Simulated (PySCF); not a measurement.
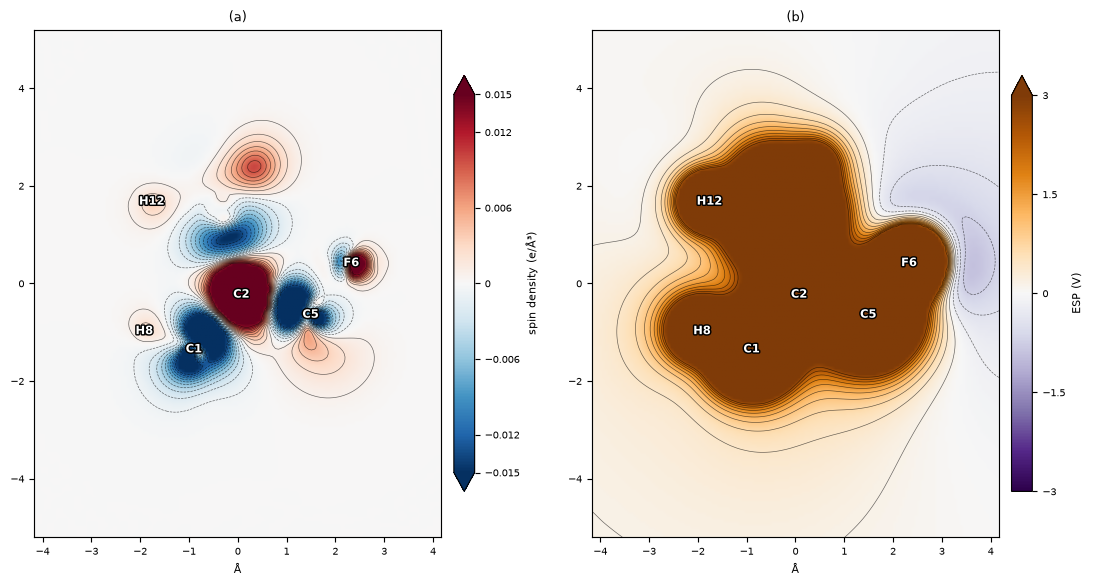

Figure 1: C₃H₉F₂Si₂ (SMILES C[C]([SiH2][SiH3])C(F)F) (doublet). (a) spin density (α minus β); (b) molecular electrostatic potential on the plane of atoms C1, C2 and C5.

Geometry: GFN2-xTB.

Computed with UKS B3LYP, pcH-1 on C F H Si, non-relativistic, mean-field spin-orbit, GIAO in PySCF.

The calculation's input:

```
{"job": {"kind": "epr", "basis": "pcH-1"}, "charge": 0, "multiplicity": 2}
C     -1.338270    -1.428875    -0.762040
C     -0.834952    -0.379050     0.160220
Si     0.765688    -0.445281     1.073897
Si     2.379260     0.799638    -0.075135
C     -1.518615     0.924434     0.044366
F     -1.117428     1.800001     1.003188
F     -1.227394     1.561747    -1.148371
H     -0.756819    -2.340343    -0.661473
H     -2.386595    -1.657233    -0.549715
H     -1.295521    -1.095198    -1.803489
H      0.572887     0.079603     2.430203
H      1.106698    -1.870833     1.178959
H      1.989211     2.196560    -0.247795
H      3.647044     0.768805     0.661174
H      2.627423     0.231121    -1.403548
H     -2.620214     0.863847     0.088147
```

Command:

```sh
OMP_NUM_THREADS=1 python probes_run.py task.json out
```

Question: Describe what can be read from this map.

Answer:
- Atoms in the plane: C, F and H.
- The unpaired spin (1 electron) lies mostly on C2 (about 0.6), in electrons by Hirshfeld's partition.
- Outside the dense part of the molecule the potential is most negative (−0.9 V) near F6.

Time and hardware: the PySCF run behind this (16 atoms in its input) needed 78 s of wall time on one thread of Arm Neoverse V2, with a peak memory of 0.97 GiB. The host was shared, so the time is rough.
